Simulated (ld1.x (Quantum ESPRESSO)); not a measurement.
# Pseudopotential generation for oxygen: ultrasoft, PBEsol

Task: generate the file, and judge it by its errors in other configurations, its logarithmic derivatives, its ghosts and its cutoff.

Method: ld1.x (Quantum ESPRESSO) 7.5, PBEsol, scalar-relativistic.

## (1) Starting point

The settings as typed:

| Item | Value |
| --- | --- |
| element | oxygen (O, Z = 8) |
| type | ultrasoft |
| frozen core | [He] |
| valence charge | 6 |
| reference configuration | 2s2 2p4 |
| partial waves | 2s (bound): rcut 0.60, rcutus 0.75 bohr; 2s channel at -1.45 Ry: rcut 0.60, rcutus 0.75 bohr; 2p (bound): rcut 1.20, rcutus 1.45 bohr; 2p channel at -0.15 Ry: rcut 1.20, rcutus 1.45 bohr; 3d channel at -0.1 Ry: rcut 1.00, rcutus 1.35 bohr |
| local potential | all-electron potential smoothed inside 0.60 bohr (lloc = -2) |
| core correction | not asked for |
| augmentation charge | built from norm-conserving waves at rcut, not smoothed further |

The nodes and maxima of the atom's own shells, from an earlier all-electron run, set the scale for the radii.

All-electron outer shells of the reference configuration (PBEsol, scalar-relativistic, ld1.x):

```tsv
shell	level (eV)	outermost node (bohr)	outermost maximum (bohr)
1s	-512.77	–	0.13
2s	-23.81	0.28	0.87
2p	-8.97	–	0.82
```

## (2) The generation run

Input file O.in:

```
 &input
   title='O', zed=8., rel=1, dft='PBESOL', iswitch=3,
   config='[He] 2s2 2p4 3d-2',
   nld=3, rlderiv=1.60, eminld=-4.0, emaxld=5.0, deld=0.02
 /
 &inputp
   pseudotype=3, tm=.true., lloc=-2, rcloc=0.60,
   nlcc=.false.,
   file_pseudopw='O.UPF', file_wfcaegen='ae.wfc', file_wfcncgen='nc.wfc', file_beta='beta', file_chi='chi', file_wfcusgen='us.wfc'
 /
5
2S  1  0   2.00   0.00  0.60  0.75  0.0
2S  1  0   0.00  -1.45  0.60  0.75  0.0
2P  2  1   4.00   0.00  1.20  1.45  0.0
2P  2  1   0.00  -0.15  1.20  1.45  0.0
3D  3  2  -2.00  -0.10  1.00  1.35  0.0
 &test
   configts(1)='2s2 2p4'
 /
```

Launch:

```sh
$ ld1.x < O.in > O.out
```

The output, O.out (without the banner and most projector matrices):

```text
     Program LD1 v.7.5

     !!!!!!!!!!!!!!!!!!! WARNING !!!!!!!!!!!!!!!!!!!!!!!
     Message from routine ld1_readin:
     US requires at least two energies per channel 3D
     !!!!!!!!!!!!!!!!!!!!!!!!!!!!!!!!!!!!!!!!!!!!!!!!!!!
     --------------------------- All-electron run ----------------------------

     O
     scalar relativistic calculation

     atomic number is  8.00
     dft =PBESOL   lsd =0 sic =0 latt =0  beta=0.20 tr2=1.0E-14
     Exchange-correlation= PBESOL
                           (   1   4  10   8   0   0   0)
     mesh =1095 r(mesh) =  99.04343 a.u. xmin = -7.00 dx = 0.01250
     1 Ry =  13.60569312 eV, c = 137.03599908

     n l     nl                  e(Ry)          e(Ha)          e(eV)
     1 0     1S 1( 2.00)       -37.6881       -18.8440      -512.7722
     2 0     2S 1( 2.00)        -1.7499        -0.8749       -23.8085
     2 1     2P 1( 4.00)        -0.6596        -0.3298        -8.9741

     final scf error:  7.2E-15 reached in  21 iterations

     Etot =    -149.497955 Ry,     -74.748978 Ha,   -2034.023303 eV

     Ekin =     149.220136 Ry,      74.610068 Ha,    2030.243383 eV
     Encl =    -355.466522 Ry,    -177.733261 Ha,   -4836.368412 eV
     Eh   =      72.766102 Ry,      36.383051 Ha,     990.033250 eV
     Exc  =     -16.017671 Ry,      -8.008836 Ha,    -217.931523 eV

     normalization and overlap integrals

     s(1S/1S) =  1.000000  <r> =   0.1999  <r2> =    0.0540  r(max) =   0.1298
     s(2S/2S) =  1.000000  <r> =   1.1424  <r2> =    1.5888  r(max) =   0.8677
     s(2P/2P) =  1.000000  <r> =   1.2653  <r2> =    2.1329  r(max) =   0.8151

     ------------------------ End of All-electron run ------------------------

     --------------------- Generating US pseudopotential ---------------------

      Generating local potential from pseudized AE potential:
      Matching radius rcloc =   0.6000
      Enforcing V''(0)=0 (lloc=-2)

      Local pseudo, rcloc= 0.604 Estimated cut-off energy=    80.14 Ry

      Wfc   2S  rcut= 0.604  Using Troullier-Martins method
      Wfc-us  2S rcutus= 0.756  Estimated cut-off energy=    75.13 Ry

      Wfc   2S  rcut= 0.604  Using Troullier-Martins method
      Wfc-us  2S rcutus= 0.756  Estimated cut-off energy=    75.56 Ry

      Wfc   2P  rcut= 1.186  Using Troullier-Martins method
      Wfc-us  2P rcutus= 1.449  Estimated cut-off energy=    37.35 Ry

      Wfc   2P  rcut= 1.186  Using Troullier-Martins method
      Wfc-us  2P rcutus= 1.449  Estimated cut-off energy=    40.09 Ry

      Wfc   3D  rcut= 0.996  Using Troullier-Martins method
      Wfc-us  3D rcutus= 1.344  Estimated cut-off energy=    56.05 Ry

     ------------------- End of pseudopotential generation -------------------

     [... the all-electron block is printed once more ...]


     Computing logarithmic derivative in   1.59094
     Computing logarithmic derivative in   1.59094
     Computing the partial wave expansion
     R is outside the sphere for l=    0 j= 0.00
     R is outside the sphere for l=    0 j= 0.00
     R is outside the sphere for l=    1 j= 0.00
     R is outside the sphere for l=    1 j= 0.00
     R is outside the sphere for l=    2 j= 0.00

     ---------------------- Testing the pseudopotential ----------------------

     O
     scalar relativistic calculation

     atomic number is  8.00   valence charge is  6.00
     dft =PBESOL   lsd =0 sic =0 latt =0  beta=0.20 tr2=1.0E-14
     mesh =1095 r(mesh) =  99.04343 xmin = -7.00 dx = 0.01250

     n l     nl             e AE (Ry)        e PS (Ry)    De AE-PS (Ry)
     1 0     2S   1( 2.00)       -1.74989       -1.74993        0.00004
     2 1     2P   1( 4.00)       -0.65958       -0.65958        0.00000

     eps = 5.8E-15  iter =  6

     Etot =    -149.497955 Ry,     -74.748978 Ha,   -2034.023303 eV
     Etotps =   -31.414636 Ry,     -15.707318 Ha,    -427.417896 eV

     Ekin =      13.864959 Ry,       6.932480 Ha,     188.642380 eV
     Encl =     -74.684206 Ry,     -37.342103 Ha,   -1016.130387 eV
     Ehrt =      27.207425 Ry,      13.603713 Ha,     370.175880 eV
     Ecxc =      -6.361516 Ry,      -3.180758 Ha,     -86.552829 eV
     Epseu=       8.558701 Ry,       4.279351 Ha,     116.447061 eV

     ---------------------- End of pseudopotential test ----------------------
```

It took 0.73 s on 1 thread of Neoverse-V2, shared host. This counts the later configuration tests of the new file too.

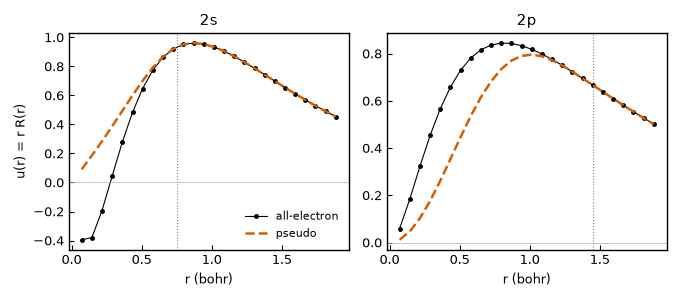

All-electron and pseudo partial waves (2s, 2p), with the matching radii dotted. The curves join 26 sampled radii.

## (3) Configuration tests

Input file O.test.in:

```
 &input
   title='O', zed=8., rel=1, dft='PBESOL', iswitch=2,
   config='[He] 2s2 2p4 3d-2'
 /
 &test
   file_pseudo='O.UPF', nconf=8,
   configts(1)='2s2 2p4',
   configts(2)='2s2 2p3',
   configts(3)='2s2 2p2',
   configts(4)='2s2 2p1',
   configts(5)='2s1 2p4',
   configts(6)='2s1 2p5',
   configts(7)='2s2 2p0',
   configts(8)='2s2 2p4.3'
 /
```

Launch:

```sh
$ ld1.x < O.test.in > O.test.out
```

O.test.out, the pseudopotential blocks:

```text
     ---------------------- Testing the pseudopotential ----------------------

     O
     scalar relativistic calculation

     atomic number is  8.00   valence charge is  6.00
     dft =PBESOL   lsd =0 sic =0 latt =0  beta=0.20 tr2=1.0E-14
     mesh =1095 r(mesh) =  99.04343 xmin = -7.00 dx = 0.01250

     n l     nl             e AE (Ry)        e PS (Ry)    De AE-PS (Ry)
     1 0     2S   1( 2.00)       -1.74989       -1.74993        0.00004
     2 1     2P   1( 4.00)       -0.65958       -0.65958        0.00000

     eps = 9.7E-15  iter =  7

     Etot =    -149.497955 Ry,     -74.748978 Ha,   -2034.023303 eV
     Etotps =   -31.414636 Ry,     -15.707318 Ha,    -427.417893 eV

     Ekin =      13.864959 Ry,       6.932480 Ha,     188.642382 eV
     Encl =     -74.684206 Ry,     -37.342103 Ha,   -1016.130386 eV
     Ehrt =      27.207425 Ry,      13.603713 Ha,     370.175879 eV
     Ecxc =      -6.361516 Ry,      -3.180758 Ha,     -86.552829 eV
     Epseu=       8.558701 Ry,       4.279351 Ha,     116.447061 eV

     ---------------------- End of pseudopotential test ----------------------

     ---------------------- Testing the pseudopotential ----------------------

     O
     [...]
     n l     nl             e AE (Ry)        e PS (Ry)    De AE-PS (Ry)
     1 0     2S   1( 2.00)       -2.90197       -2.90231        0.00034
     2 1     2P   1( 3.00)       -1.79058       -1.78871       -0.00187

     eps = 7.8E-15  iter = 14

     Etot =    -148.295550 Ry,     -74.147775 Ha,   -2017.663744 eV
     Etotps =   -30.212820 Ry,     -15.106410 Ha,    -411.066360 eV
     dEtot_ae =       1.202405 Ry
     dEtot_ps =       1.201816 Ry,   Delta E=       0.000590 Ry

     [...]
     ---------------------- End of pseudopotential test ----------------------

     ---------------------- Testing the pseudopotential ----------------------

     O
     [...]
     n l     nl             e AE (Ry)        e PS (Ry)    De AE-PS (Ry)
     1 0     2S   1( 2.00)       -4.27257       -4.27087       -0.00170
     2 1     2P   1( 2.00)       -3.16857       -3.15901       -0.00956  !

     eps = 8.2E-15  iter = 12

     Etot =    -145.834981 Ry,     -72.917491 Ha,   -1984.186004 eV
     Etotps =   -27.757152 Ry,     -13.878576 Ha,    -377.655296 eV
     dEtot_ae =       3.662974 Ry
     dEtot_ps =       3.657483 Ry,   Delta E=       0.005491 Ry

     [...]
     ---------------------- End of pseudopotential test ----------------------

     ---------------------- Testing the pseudopotential ----------------------

     O
     [...]
     n l     nl             e AE (Ry)        e PS (Ry)    De AE-PS (Ry)
     1 0     2S   1( 2.00)       -5.82339       -5.81305       -0.01034  !
     2 1     2P   1( 1.00)       -4.75965       -4.72915       -0.03051  !

     eps = 1.6E-15  iter =  9

     Etot =    -141.887600 Ry,     -70.943800 Ha,   -1930.479141 eV
     Etotps =   -23.828128 Ry,     -11.914064 Ha,    -324.198191 eV
     dEtot_ae =       7.610356 Ry
     dEtot_ps =       7.586508 Ry,   Delta E=       0.023847 Ry

     [...]
     ---------------------- End of pseudopotential test ----------------------

     ---------------------- Testing the pseudopotential ----------------------

     O
     [...]
     n l     nl             e AE (Ry)        e PS (Ry)    De AE-PS (Ry)
     1 0     2S   1( 1.00)       -2.91279       -2.91241       -0.00038
     2 1     2P   1( 4.00)       -1.79903       -1.79999        0.00096

     eps = 9.2E-15  iter = 17

     Etot =    -147.182954 Ry,     -73.591477 Ha,   -2002.526110 eV
     Etotps =   -29.099884 Ry,     -14.549942 Ha,    -395.924092 eV
     dEtot_ae =       2.315001 Ry
     dEtot_ps =       2.314752 Ry,   Delta E=       0.000249 Ry

     [...]
     ---------------------- End of pseudopotential test ----------------------

     ---------------------- Testing the pseudopotential ----------------------

     O
     [...]
     n l     nl             e AE (Ry)        e PS (Ry)    De AE-PS (Ry)
     1 0     2S   1( 1.00)       -1.78405       -1.78229       -0.00175
     2 1     2P   1( 5.00)       -0.69081       -0.69159        0.00077

     eps = 9.3E-15  iter = 15

     Etot =    -148.406165 Ry,     -74.203082 Ha,   -2019.168736 eV
     Etotps =   -30.324159 Ry,     -15.162080 Ha,    -412.581205 eV
     dEtot_ae =       1.091791 Ry
     dEtot_ps =       1.090476 Ry,   Delta E=       0.001314 Ry

     [...]
     ---------------------- End of pseudopotential test ----------------------

     ---------------------- Testing the pseudopotential ----------------------

     O
     [...]
     n l     nl             e AE (Ry)        e PS (Ry)    De AE-PS (Ry)
     1 0     2S   1( 2.00)       -7.52500       -7.48928       -0.03572  !
     2 1     2P   1( 0.00)       -6.53515       -6.45511       -0.08004  !

     eps = 7.4E-15  iter = 11

     Etot =    -136.254310 Ry,     -68.127155 Ha,   -1853.834330 eV
     Etotps =   -18.246451 Ry,      -9.123226 Ha,    -248.255619 eV
     dEtot_ae =      13.243645 Ry
     dEtot_ps =      13.168184 Ry,   Delta E=       0.075461 Ry

     [...]
     ---------------------- End of pseudopotential test ----------------------

     ---------------------- Testing the pseudopotential ----------------------

     O
     [...]
     n l     nl             e AE (Ry)        e PS (Ry)    De AE-PS (Ry)
     1 0     2S   1( 2.00)       -1.45769       -1.45754       -0.00015
     2 1     2P   1( 4.30)       -0.37777       -0.37785        0.00008

     eps = 6.5E-15  iter = 13

     Etot =    -149.652787 Ry,     -74.826394 Ha,   -2036.129901 eV
     Etotps =   -31.569494 Ry,     -15.784747 Ha,    -429.524852 eV
     dEtot_ae =      -0.154832 Ry
     dEtot_ps =      -0.154859 Ry,   Delta E=       0.000027 Ry

     [...]
     ---------------------- End of pseudopotential test ----------------------
```

The tests as a table, with energies relative to 2s2 2p4.

```tsv
valence configuration	charge	ΔE all-electron (eV)	error AE − PS (meV)
2s2 2p3	+1	16.360	+8.0
2s2 2p2	+2	49.837	+75
2s2 2p1	+3	103.544	+324
2s1 2p4	+1	31.497	+3.4
2s1 2p5	0	14.855	+18
2s2 2p0	+4	180.189	+1027
2s2 2p4.3	-0.3	-2.107	+0.4
```

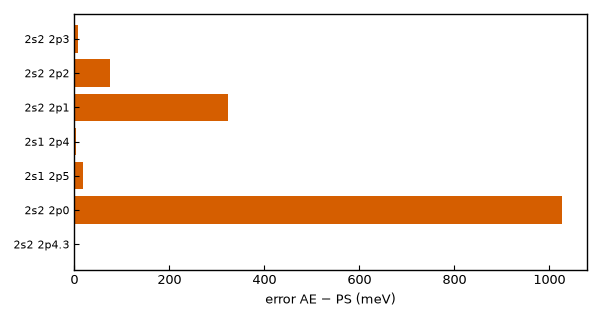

Error of the potential in each test configuration.

## (4) Does it scatter like the atom?

Taken from the files of the generation run. The phase is arctan(r·u′/u) with u = r·R, unwrapped, with energies in Ry. A pole is an energy at which the radial function vanishes at the test radius. The pseudo phase is shifted by a multiple of π to meet the all-electron one at the reference energy. Levels narrower than the energy grid can be missing from the poles. Left out: d, where the overlap operator is not positive , so their phases aren't trusted. The last column is the largest difference on the grid between −1 and +1 Ry.

| channel | radius (bohr) | reference (Ry) | poles AE | poles PS | window around the reference with phases within 0.05 rad (Ry) | largest difference near zero (rad) |
| --- | --- | --- | --- | --- | --- | --- |
| s | 1.59 | -1.75 | -0.29 | -0.30 | the whole range | 0.001 |
| p | 1.59 | -0.66 | 0.68 | 0.68 | the whole range | 0.000 |

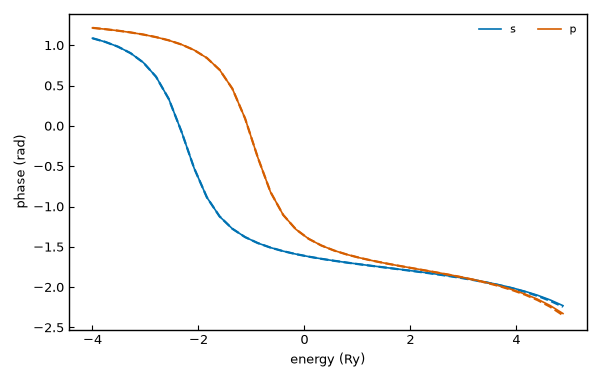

All-electron (solid) and pseudo (dashed) phases against energy.

## (5) Plane-wave convergence, by spherical Bessel functions

This step uses the generator's waves and projectors in a separate script. Basis: spherical Bessel functions vanishing at 20 bohr, q² up to the cutoff; potential fixed at the reference.

No cutoffs are read. The overlap operator is not positive in d (lowest eigenvalue -4.646), so the test is not defined there. The ghost test is not conclusive.

## (6) Summary of results

| quantity | value |
| --- | --- |
| cutoffs | not determined |
| bound ghosts | not determined |
| largest test error (AE − PS) | +1027 meV, for 2s2 2p0 |
| largest phase difference near zero energy, channels read | 0.001 rad |
| lowest eigenvalue of the overlap (Bessel basis) | -4.646 (d) |

**Reading.** The overlap operator is not positive definite in d, so a plane-wave run would break down once the basis is large enough. The worst unpolarised test, 2s2 2p0, is off by 1027 meV on 180.2 eV; by total energies transferability rates as poor. That test lies far up in energy; among those under 40 eV, nearer to bonding, the largest error is 18 meV. No cutoffs are read. Ghosts could not be judged. Near zero energy the phases of the channels with partial waves that could be evaluated agree within 0.001 rad.
